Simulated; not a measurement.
## Nudged elastic band of CH₄FNSi

System: CH₄FNSi, SMILES C[Si](=N)F.
Method: RKS B3LYP/def2-SVP.

It belongs to a series of runs on one base structure; here: band between the two ends. Figures and captions count atoms from 1; the log counts them from 0 in places.

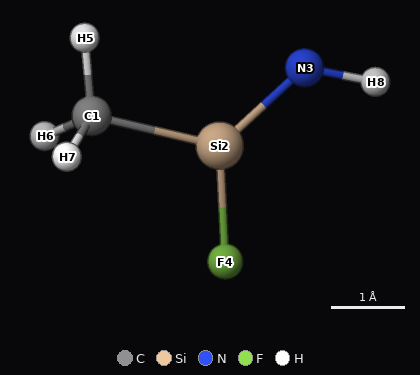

**Figure 1.** The input geometry (ball-and-stick view, seen at a tilt; atoms are numbered from 1 in the order of the input). Bond lengths as drawn: C–H 1.10 Å, C–Si 1.85 Å, F–Si 1.63 Å, H–N 1.02 Å and N–Si 1.59 Å.

## Input file
```yaml
crystal:
  periodic: [false, false, false]
  atoms:
    - { symbol: C, position_ang: [-0.244561, 1.09733, -0.417394] }
    - { symbol: Si, position_ang: [-0.041101, -0.663458, 0.120976] }
    - { symbol: "N", position_ang: [1.146125, -1.165094, 1.047667] }
    - { symbol: F, position_ang: [-1.268158, -1.518432, -0.521808] }
    - { symbol: H, position_ang: [0.575746, 1.707594, -0.015768] }
    - { symbol: H, position_ang: [-0.247349, 1.165786, -1.51676] }
    - { symbol: H, position_ang: [-1.206392, 1.498022, -0.059768] }
    - { symbol: H, position_ang: [1.2857, -2.121749, 1.362846] }
basis:
  gaussian: { orbitals: def2-SVP }
hamiltonian:
  xc: b3lyp
neb:
  order_check: false
  images: 5
  f_tol: 0.05
  max_iterations: 60
  optimiser: lbfgs
  climbing: immediate
  final_atoms:
    - { symbol: C, position_ang: [-0.2334178, 1.04656097, -0.36670648] }
    - { symbol: Si, position_ang: [-0.05195486, -0.78248864, -0.02241497] }
    - { symbol: "N", position_ang: [0.71924951, -1.68730423, 1.034546] }
    - { symbol: F, position_ang: [-0.94289158, -1.55049485, -1.1339053] }
    - { symbol: H, position_ang: [0.75806042, 1.50684376, -0.50247643] }
    - { symbol: H, position_ang: [-0.83926081, 1.22023357, -1.26800167] }
    - { symbol: H, position_ang: [-0.71535132, 1.54291059, 0.49084157] }
    - { symbol: H, position_ang: [1.30557644, -1.29626218, 1.76810829] }
  initial_path:
    images:
      - { positions_ang: [[-0.244561, 1.09733, -0.417394], [-0.041101, -0.663458, 0.120976], [1.146125, -1.165094, 1.047667], [-1.268158, -1.518432, -0.521808], [0.575746, 1.707594, -0.015768], [-0.247349, 1.165786, -1.51676], [-1.206392, 1.498022, -0.059768], [1.2857, -2.121749, 1.362846]] }
      - { positions_ang: [[-0.24181496, 1.07714325, -0.40709819], [-0.08217299, -0.7006994, 0.10897507], [0.95707035, -1.22320316, 1.1624277], [-1.17393448, -1.52523695, -0.71031862], [0.638966, 1.62044664, -0.16983957], [-0.41746795, 1.17303374, -1.45459631], [-1.05295825, 1.53550311, 0.0875362], [1.37232228, -1.95698823, 1.38290473]] }
      - { positions_ang: [[-0.23906893, 1.0569565, -0.39680239], [-0.12324498, -0.7379408, 0.09697414], [0.76801569, -1.28131232, 1.2771884], [-1.07971096, -1.5320419, -0.89882925], [0.702186, 1.53329927, -0.32391114], [-0.58758689, 1.18028148, -1.39243262], [-0.89952449, 1.57298421, 0.2348404], [1.45894456, -1.79222746, 1.40296345]] }
      - { positions_ang: [[-0.23632289, 1.03676975, -0.38650658], [-0.16431696, -0.77518219, 0.08497321], [0.57896104, -1.33942148, 1.39194911], [-0.98548744, -1.53884685, -1.08733987], [0.765406, 1.44615191, -0.4779827], [-0.75770584, 1.18752922, -1.33026894], [-0.74609074, 1.61046532, 0.38214459], [1.54556684, -1.62746669, 1.42302218]] }
      - { positions_ang: [[-0.23535453, 1.04003349, -0.37990655], [-0.12686293, -0.77761768, 0.04917715], [0.62572386, -1.45538239, 1.27281474], [-0.97128882, -1.54272951, -1.10286168], [0.76295747, 1.46638253, -0.48614728], [-0.78489083, 1.19843067, -1.30951318], [-0.73584427, 1.58794708, 0.41837692], [1.46557004, -1.51706518, 1.53805088]] }
      - { positions_ang: [[-0.23438616, 1.04329723, -0.37330652], [-0.08940889, -0.78005316, 0.01338109], [0.67248668, -1.57134331, 1.15368037], [-0.9570902, -1.54661218, -1.11838349], [0.76050895, 1.48661314, -0.49431186], [-0.81207582, 1.20933212, -1.28875743], [-0.72559779, 1.56542883, 0.45460925], [1.38557324, -1.40666368, 1.65307958]] }
      - { positions_ang: [[-0.2334178, 1.04656097, -0.36670648], [-0.05195486, -0.78248864, -0.02241497], [0.71924951, -1.68730423, 1.034546], [-0.94289158, -1.55049485, -1.1339053], [0.75806042, 1.50684376, -0.50247643], [-0.83926081, 1.22023357, -1.26800167], [-0.71535132, 1.54291059, 0.49084157], [1.30557644, -1.29626218, 1.76810829]] }
```

Machine: 1 thread of an x86-64 CPU, shared host.

Launch command:
```bash
dft run input.yaml --threads 1 --pin off --max-ram 2048MiB --backend cpu --events-out ev --progress --plain --runs-dir out
```

## Output
```
Engine: dft, x86_64-unknown-linux-gnu
Functional definition: B3LYP
  parameter a0 = 0.2
  parameter ax = 0.72
  parameter ac = 0.81
  exchange = (1 - a0 - ax)*slater_x + ax*b88_x + a0*exact_x
  correlation = (1 - ac)*vwn_rpa_c + ac*lyp_c
844 factors; integrals over basis functions are off by at most 3.9e-4 eV
mean field evaluation 1: about -13168.1473 eV, gradient 7.9e1 eV
mean field evaluation 2: about -13122.7242 eV, gradient 1.4e2 eV
mean field evaluation 4: about -13181.4662 eV, gradient 9.2e0 eV
mean field evaluation 8: about -13181.6438 eV, gradient 3.9e-1 eV
mean field evaluation 16: about -13181.6442 eV, gradient 1.7e-5 eV
mean field -13181.64418156 eV, -484.4164888331 hartree, gradient 1.7e-5 eV, S^2 0.000000; 0 other end points of the search recorded, 0 dependent functions left out
the calculation of the forces begins
reference -13181.64441007 eV, -484.4164972306 hartree; 20, 20 occupied and 60, 60 virtual orbitals, 844 factors
844 factors; integrals over basis functions are off by at most 5.4e-4 eV
mean field evaluation 32: about -13181.4890 eV, gradient 6.0e-5 eV
mean field -13181.48902772 eV, -484.4107870345 hartree, gradient 6.0e-5 eV, S^2 0.000000; 0 other end points of the search recorded, 0 dependent functions left out
[... from here on the field's lines of each further geometry are left out, up to the last ...]
NEB iter   1: max|band force component| = 8.965e0 eV/Å  barrier→ = 1.1152 eV  barrier← = 0.9600 eV  CI = image 2  Δτ_max = 0.1555 Å  (182 SCF iters)
NEB iter   2: max|band force component| = 1.064e1 eV/Å  barrier→ = 1.5272 eV  barrier← = 1.3721 eV  CI = image 2  Δτ_max = 0.2000 Å  (149 SCF iters)
NEB iter   3: max|band force component| = 6.980e0 eV/Å  barrier→ = 1.4578 eV  barrier← = 1.3027 eV  CI = image 2  Δτ_max = 0.0761 Å  (155 SCF iters)
NEB iter   4: max|band force component| = 2.706e0 eV/Å  barrier→ = 0.5414 eV  barrier← = 0.3862 eV  CI = image 3  Δτ_max = 0.0558 Å  (149 SCF iters)
NEB iter   5: max|band force component| = 1.725e0 eV/Å  barrier→ = 0.5245 eV  barrier← = 0.3693 eV  CI = image 3  Δτ_max = 0.0152 Å  (142 SCF iters)
NEB iter   6: max|band force component| = 5.455e-1 eV/Å  barrier→ = 0.5151 eV  barrier← = 0.3600 eV  CI = image 3  Δτ_max = 0.0081 Å  (133 SCF iters)
NEB iter   7: max|band force component| = 5.455e-1 eV/Å  barrier→ = 0.5020 eV  barrier← = 0.3468 eV  CI = image 3  Δτ_max = 0.0095 Å  (134 SCF iters)
NEB iter   8: max|band force component| = 5.940e-1 eV/Å  barrier→ = 0.4895 eV  barrier← = 0.3343 eV  CI = image 3  Δτ_max = 0.0088 Å  (133 SCF iters)
NEB iter   9: max|band force component| = 5.494e-1 eV/Å  barrier→ = 0.4781 eV  barrier← = 0.3229 eV  CI = image 3  Δτ_max = 0.0170 Å  (133 SCF iters)
NEB iter  10: max|band force component| = 7.851e-1 eV/Å  barrier→ = 0.4571 eV  barrier← = 0.3019 eV  CI = image 3  Δτ_max = 0.0171 Å  (131 SCF iters)
NEB iter  11: max|band force component| = 1.186e0 eV/Å  barrier→ = 0.4479 eV  barrier← = 0.2928 eV  CI = image 3  Δτ_max = 0.0195 Å  (133 SCF iters)
NEB iter  12: max|band force component| = 1.011e0 eV/Å  barrier→ = 0.4393 eV  barrier← = 0.2841 eV  CI = image 3  Δτ_max = 0.0074 Å  (133 SCF iters)
NEB iter  13: max|band force component| = 5.215e-1 eV/Å  barrier→ = 0.4372 eV  barrier← = 0.2820 eV  CI = image 3  Δτ_max = 0.0097 Å  (123 SCF iters)
NEB iter  14: max|band force component| = 5.127e-1 eV/Å  barrier→ = 0.4273 eV  barrier← = 0.2721 eV  CI = image 3  Δτ_max = 0.0459 Å  (127 SCF iters)
NEB iter  15: max|band force component| = 1.650e0 eV/Å  barrier→ = 0.3841 eV  barrier← = 0.2289 eV  CI = image 3  Δτ_max = 0.0292 Å  (130 SCF iters)
NEB iter  16: max|band force component| = 1.421e0 eV/Å  barrier→ = 0.3776 eV  barrier← = 0.2225 eV  CI = image 3  Δτ_max = 0.0135 Å  (135 SCF iters)
NEB iter  17: max|band force component| = 4.654e-1 eV/Å  barrier→ = 0.3771 eV  barrier← = 0.2219 eV  CI = image 3  Δτ_max = 0.0042 Å  (130 SCF iters)
NEB iter  18: max|band force component| = 4.623e-1 eV/Å  barrier→ = 0.3733 eV  barrier← = 0.2182 eV  CI = image 3  Δτ_max = 0.0556 Å  (113 SCF iters)
NEB iter  19: max|band force component| = 1.578e0 eV/Å  barrier→ = 0.3281 eV  barrier← = 0.1730 eV  CI = image 3  Δτ_max = 0.0301 Å  (129 SCF iters)
NEB iter  20: max|band force component| = 1.496e0 eV/Å  barrier→ = 0.3242 eV  barrier← = 0.1690 eV  CI = image 3  Δτ_max = 0.0149 Å  (132 SCF iters)
NEB iter  21: max|band force component| = 3.914e-1 eV/Å  barrier→ = 0.3230 eV  barrier← = 0.1678 eV  CI = image 3  Δτ_max = 0.0031 Å  (130 SCF iters)
NEB iter  22: max|band force component| = 3.800e-1 eV/Å  barrier→ = 0.3206 eV  barrier← = 0.1655 eV  CI = image 3  Δτ_max = 0.0519 Å  (112 SCF iters)
NEB iter  23: max|band force component| = 1.342e0 eV/Å  barrier→ = 0.2871 eV  barrier← = 0.1319 eV  CI = image 3  Δτ_max = 0.0268 Å  (130 SCF iters)
NEB iter  24: max|band force component| = 1.279e0 eV/Å  barrier→ = 0.2852 eV  barrier← = 0.1300 eV  CI = image 3  Δτ_max = 0.0129 Å  (130 SCF iters)
NEB iter  25: max|band force component| = 2.669e-1 eV/Å  barrier→ = 0.2829 eV  barrier← = 0.1277 eV  CI = image 3  Δτ_max = 0.0025 Å  (126 SCF iters)
NEB iter  26: max|band force component| = 2.632e-1 eV/Å  barrier→ = 0.2815 eV  barrier← = 0.1263 eV  CI = image 3  Δτ_max = 0.0457 Å  (112 SCF iters)
NEB iter  27: max|band force component| = 8.811e-1 eV/Å  barrier→ = 0.2614 eV  barrier← = 0.1062 eV  CI = image 3  Δτ_max = 0.0179 Å  (131 SCF iters)
NEB iter  28: max|band force component| = 9.139e-1 eV/Å  barrier→ = 0.2608 eV  barrier← = 0.1056 eV  CI = image 3  Δτ_max = 0.0208 Å  (127 SCF iters)
NEB iter  29: max|band force component| = 1.114e0 eV/Å  barrier→ = 0.2624 eV  barrier← = 0.1073 eV  CI = image 3  Δτ_max = 0.0106 Å  (129 SCF iters)
NEB iter  30: max|band force component| = 1.813e-1 eV/Å  barrier→ = 0.2569 eV  barrier← = 0.1018 eV  CI = image 3  Δτ_max = 0.0017 Å  (121 SCF iters)
NEB iter  31: max|band force component| = 1.843e-1 eV/Å  barrier→ = 0.2563 eV  barrier← = 0.1012 eV  CI = image 3  Δτ_max = 0.0035 Å  (98 SCF iters)
NEB iter  32: max|band force component| = 1.749e-1 eV/Å  barrier→ = 0.2551 eV  barrier← = 0.0999 eV  CI = image 3  Δτ_max = 0.2000 Å  (106 SCF iters)
NEB iter  33: max|band force component| = 3.730e0 eV/Å  barrier→ = 0.3035 eV  barrier← = 0.1483 eV  CI = image 3  Δτ_max = 0.0734 Å  (141 SCF iters)
NEB iter  34: max|band force component| = 2.702e0 eV/Å  barrier→ = 0.2564 eV  barrier← = 0.1013 eV  CI = image 3  Δτ_max = 0.0293 Å  (137 SCF iters)
NEB iter  35: max|band force component| = 5.752e-1 eV/Å  barrier→ = 0.2518 eV  barrier← = 0.0966 eV  CI = image 3  Δτ_max = 0.0069 Å  (136 SCF iters)
NEB iter  36: max|band force component| = 3.352e-1 eV/Å  barrier→ = 0.2476 eV  barrier← = 0.0925 eV  CI = image 3  Δτ_max = 0.0078 Å  (119 SCF iters)
NEB iter  37: max|band force component| = 1.531e-1 eV/Å  barrier→ = 0.2441 eV  barrier← = 0.0890 eV  CI = image 3  Δτ_max = 0.0073 Å  (122 SCF iters)
NEB iter  38: max|band force component| = 2.815e-1 eV/Å  barrier→ = 0.2424 eV  barrier← = 0.0872 eV  CI = image 3  Δτ_max = 0.0055 Å  (118 SCF iters)
NEB iter  39: max|band force component| = 3.735e-1 eV/Å  barrier→ = 0.2418 eV  barrier← = 0.0867 eV  CI = image 3  Δτ_max = 0.0058 Å  (119 SCF iters)
NEB iter  40: max|band force component| = 4.166e-1 eV/Å  barrier→ = 0.2422 eV  barrier← = 0.0870 eV  CI = image 3  Δτ_max = 0.0088 Å  (115 SCF iters)
NEB iter  41: max|band force component| = 6.769e-1 eV/Å  barrier→ = 0.2434 eV  barrier← = 0.0882 eV  CI = image 3  Δτ_max = 0.0043 Å  (115 SCF iters)
NEB iter  42: max|band force component| = 1.417e-1 eV/Å  barrier→ = 0.2401 eV  barrier← = 0.0850 eV  CI = image 3  Δτ_max = 0.0011 Å  (108 SCF iters)
NEB iter  43: max|band force component| = 9.144e-2 eV/Å  barrier→ = 0.2399 eV  barrier← = 0.0847 eV  CI = image 3  Δτ_max = 0.0138 Å  (96 SCF iters)
NEB iter  44: max|band force component| = 3.318e-1 eV/Å  barrier→ = 0.2386 eV  barrier← = 0.0834 eV  CI = image 3  Δτ_max = 0.0071 Å  (131 SCF iters)
NEB iter  45: max|band force component| = 5.752e-1 eV/Å  barrier→ = 0.2395 eV  barrier← = 0.0844 eV  CI = image 3  Δτ_max = 0.0038 Å  (115 SCF iters)
NEB iter  46: max|band force component| = 1.067e-1 eV/Å  barrier→ = 0.2372 eV  barrier← = 0.0821 eV  CI = image 3  Δτ_max = 0.0007 Å  (102 SCF iters)
NEB iter  47: max|band force component| = 7.154e-2 eV/Å  barrier→ = 0.2371 eV  barrier← = 0.0820 eV  CI = image 3  Δτ_max = 0.0144 Å  (95 SCF iters)
NEB iter  48: max|band force component| = 2.626e-1 eV/Å  barrier→ = 0.2362 eV  barrier← = 0.0810 eV  CI = image 3  Δτ_max = 0.0056 Å  (127 SCF iters)
NEB iter  49: max|band force component| = 4.512e-1 eV/Å  barrier→ = 0.2368 eV  barrier← = 0.0817 eV  CI = image 3  Δτ_max = 0.0031 Å  (106 SCF iters)
NEB iter  50: max|band force component| = 6.984e-2 eV/Å  barrier→ = 0.2353 eV  barrier← = 0.0802 eV  CI = image 3  Δτ_max = 0.0004 Å  (98 SCF iters)
the calculation of the forces begins
reference -13181.48836676 eV, -484.4107627447 hartree; 20, 20 occupied and 60, 60 virtual orbitals, 844 factors
844 factors; integrals over basis functions are off by at most 4.2e-4 eV
mean field evaluation 1472: about -13181.4089 eV, gradient 3.3e-3 eV
mean field -13181.40892069 eV, -484.4078431554 hartree, gradient 2.0e-5 eV, S^2 0.000000; 1 other end points of the search recorded, 0 dependent functions left out
the calculation of the forces begins
reference -13181.40914761 eV, -484.4078514945 hartree; 20, 20 occupied and 60, 60 virtual orbitals, 844 factors
NEB iter  51: max|band force component| = 4.662e-2 eV/Å  barrier→ = 0.2353 eV  barrier← = 0.0801 eV  CI = image 3  Δτ_max = 0.0000 Å  (229 SCF iters)
```

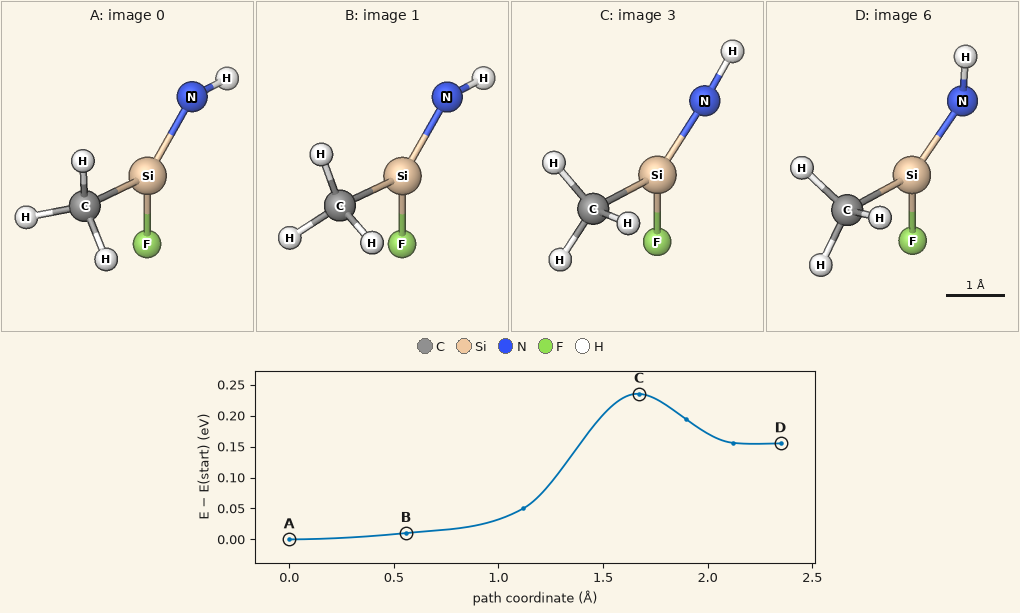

**Figure 2.** Images of the last band (counted from 0; ball-and-stick, seen at a tilt) above the energy along the path; the line is a cubic interpolation that uses the forces. The highest image is number 3, 0.235 eV above the start and 0.080 eV above the end (the climbing image); the end lies 0.155 eV above the start. The path is 2.35 Å long. The band converged in 51 iterations.

```
Total energy: -13181.40914761 eV, -484.4078514945 hartree
Atom 0 at    -0.246638     1.076245    -0.421353 Å, force    -0.001443     0.007211     0.003576 eV/Å
Atom 1 at    -0.062267    -0.728273     0.007550 Å, force    -0.004572     0.015797     0.000094 eV/Å
Atom 2 at     0.812397    -1.465640     1.046755 Å, force    -0.043753    -0.015683     0.039981 eV/Å
Atom 3 at    -1.069716    -1.528863    -0.981851 Å, force     0.003446     0.006320    -0.014940 eV/Å
Atom 4 at     0.746021     1.541801    -0.519278 Å, force    -0.009232    -0.005692     0.004251 eV/Å
Atom 5 at    -0.819795     1.224118    -1.347997 Å, force     0.012225    -0.015985     0.006879 eV/Å
Atom 6 at    -0.769328     1.587236     0.403848 Å, force    -0.001958     0.007777    -0.014702 eV/Å
Atom 7 at     1.409336    -1.706624     1.812317 Å, force     0.045286     0.000255    -0.025139 eV/Å
Dipole moment:     0.057101     0.537845     0.026416 e Å
this run last wrote the band of iteration 51 to [file]
```

## The last band as extended XYZ (Å, eV, eV/Å)
```
8
Properties=species:S:1:pos:R:3:forces:R:3 image=0 energy=-13181.64418
C    -0.2446    1.0973   -0.4174    0.0011   0.0103  -0.0029
Si   -0.0411   -0.6635    0.1210    0.0050  -0.0078   0.0079
N     1.1461   -1.1651    1.0477   -0.0016   0.0020  -0.0022
F    -1.2682   -1.5184   -0.5218   -0.0018   0.0003  -0.0014
H     0.5757    1.7076   -0.0158    0.0035  -0.0029   0.0049
H    -0.2473    1.1658   -1.5168   -0.0033  -0.0027  -0.0010
H    -1.2064    1.4980   -0.0598   -0.0025  -0.0008  -0.0032
H     1.2857   -2.1217    1.3628   -0.0005   0.0017  -0.0021
8
Properties=species:S:1:pos:R:3:forces:R:3 image=1 energy=-13181.63392
C    -0.2503    1.0937   -0.4200    0.0018   0.0028   0.0000
Si   -0.0232   -0.6784    0.0757    0.0050   0.0052   0.0089
N     1.0660   -1.1365    1.1338    0.0063  -0.0023   0.0075
F    -1.1125   -1.5763   -0.7348   -0.0041   0.0081   0.0146
H     0.6761    1.6483   -0.2153   -0.0047   0.0151   0.0049
H    -0.5185    1.1856   -1.4828    0.0110  -0.0116  -0.0059
H    -1.0619    1.5457    0.1733   -0.0131  -0.0021  -0.0122
H     1.2244   -2.0822    1.4699   -0.0022  -0.0152  -0.0179
8
Properties=species:S:1:pos:R:3:forces:R:3 image=2 energy=-13181.59420
C    -0.2602    1.0811   -0.4192   -0.0021   0.0066  -0.0046
Si   -0.0300   -0.7092    0.0199    0.0132   0.0296   0.0213
N     0.9575   -1.1437    1.1657    0.0517   0.1589   0.0828
F    -0.9981   -1.5956   -0.9424    0.0203  -0.0275   0.0425
H     0.7216    1.5773   -0.4374   -0.0134   0.0059  -0.0039
H    -0.7683    1.2175   -1.3841    0.0096  -0.0250  -0.0029
H    -0.8596    1.5681    0.3673   -0.0096   0.0024  -0.0229
H     1.2372   -1.9955    1.6302   -0.0697  -0.1509  -0.1122
8
Properties=species:S:1:pos:R:3:forces:R:3 image=3 energy=-13181.40892
C    -0.2466    1.0762   -0.4214   -0.0014   0.0072   0.0036
Si   -0.0623   -0.7283    0.0076   -0.0046   0.0158   0.0001
N     0.8124   -1.4656    1.0468   -0.0438  -0.0157   0.0400
F    -1.0697   -1.5289   -0.9819    0.0034   0.0063  -0.0149
H     0.7460    1.5418   -0.5193   -0.0092  -0.0057   0.0043
H    -0.8198    1.2241   -1.3480    0.0122  -0.0160   0.0069
H    -0.7693    1.5872    0.4038   -0.0020   0.0078  -0.0147
H     1.4093   -1.7066    1.8123    0.0453   0.0003  -0.0251
8
Properties=species:S:1:pos:R:3:forces:R:3 image=4 energy=-13181.44990
C    -0.2365    1.0728   -0.4075    0.0100   0.0013   0.0182
Si   -0.0561   -0.7385    0.0164    0.0024  -0.0011   0.0072
N     0.7658   -1.6107    1.0262   -0.0846  -0.1656   0.0016
F    -1.0625   -1.5168   -0.9879    0.0042   0.0171  -0.0168
H     0.7520    1.5484   -0.4978    0.0018  -0.0031   0.0160
H    -0.7960    1.2068   -1.3455    0.0219  -0.0223   0.0179
H    -0.7806    1.5873    0.4014    0.0032   0.0029   0.0000
H     1.4141   -1.5491    1.7947    0.0411   0.1708  -0.0442
8
Properties=species:S:1:pos:R:3:forces:R:3 image=5 energy=-13181.48814
C    -0.2236    1.0554   -0.3810    0.0015  -0.0049   0.0047
Si   -0.0583   -0.7678    0.0058   -0.0095  -0.0050  -0.0054
N     0.7384   -1.6912    1.0227   -0.0231  -0.0054   0.0136
F    -1.0448   -1.5230   -1.0321   -0.0054  -0.0064  -0.0111
H     0.7641    1.5363   -0.4532    0.0067  -0.0189   0.0196
H    -0.7666    1.1941   -1.3277    0.0129   0.0043   0.0027
H    -0.7842    1.5628    0.4211    0.0008  -0.0115   0.0052
H     1.3750   -1.3666    1.7443    0.0162   0.0478  -0.0292
8
Properties=species:S:1:pos:R:3:forces:R:3 image=6 energy=-13181.48903
C    -0.2334    1.0466   -0.3667    0.0029  -0.0087   0.0040
Si   -0.0520   -0.7825   -0.0224    0.0104   0.0000  -0.0053
N     0.7192   -1.6873    1.0345   -0.0030   0.0031  -0.0068
F    -0.9429   -1.5505   -1.1339   -0.0048   0.0008   0.0044
H     0.7581    1.5068   -0.5025   -0.0044  -0.0002   0.0044
H    -0.8393    1.2202   -1.2680    0.0025  -0.0023   0.0043
H    -0.7154    1.5429    0.4908   -0.0018   0.0055  -0.0061
H     1.3056   -1.2963    1.7681   -0.0019   0.0017   0.0011
```

## Results in brief

```tsv
quantity	value
outcome	converged
highest image above the start	0.235 eV
highest image above the end	0.080 eV
wall time	11 min
peak memory	0.17 GiB
```

Whether the highest image is a saddle point, and of what order, was not checked.
